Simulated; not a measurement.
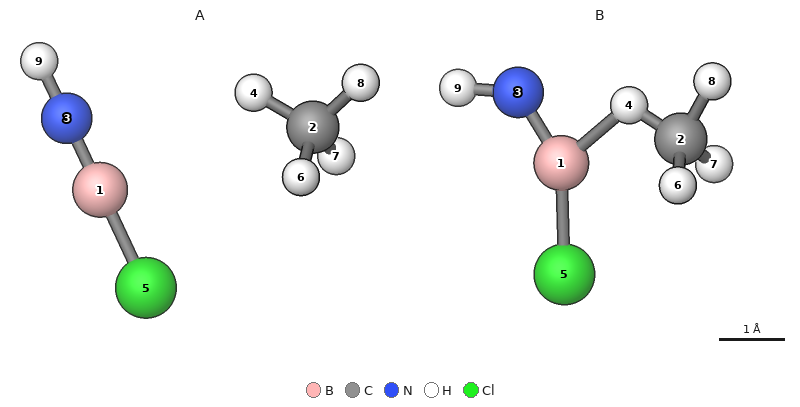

Two geometries of CH₅BClN (started from a transition state, displaced along its imaginary mode), drawn at one scale. One is the start of a relaxation, the other its converged end. Style: ball-and-stick. Shown at a tilt.

The calculation used RKS PBE0-D4/def2-TZVP. Set-up: force threshold 0.005 eV/Å; at most 200 steps.

> Which geometry has the lower energy?

Structure A is the relaxed one. The largest move after the best rigid fit is that of B1, 1.12 Å. By element the largest moves are B 1.12 Å, N 0.96 Å, H 0.80 Å, C 0.57 Å, Cl 0.38 Å. Some distances before and after: B1–C2 2.029 → 3.702 Å, B1–H4 1.491 → 3.043 Å, C2–H4 0.979 → 1.090 Å, B1–Cl5 1.770 → 1.691 Å. Bond angles that change, for instance: B1–N3–H9 124.1° → 179.4°, N3–B1–Cl5 148.4° → 180.0°, H4–C2–H8 88.8° → 109.6°. After 15 geometry steps the energy has fallen by 167.1 kJ/mol. The largest force component goes from 6.2 to 0.00055 eV/Å.

Run time: the PBE0-D4/def2-TZVP run behind this (9 atoms in its input) took 28 s (wall time) on 4 threads of Arm Neoverse V1. Launch command: `dft run in.yaml --threads 4 --pin off --events-out ev --progress --plain --max-ram 9574MiB`. The host was shared, and the program was a development build.
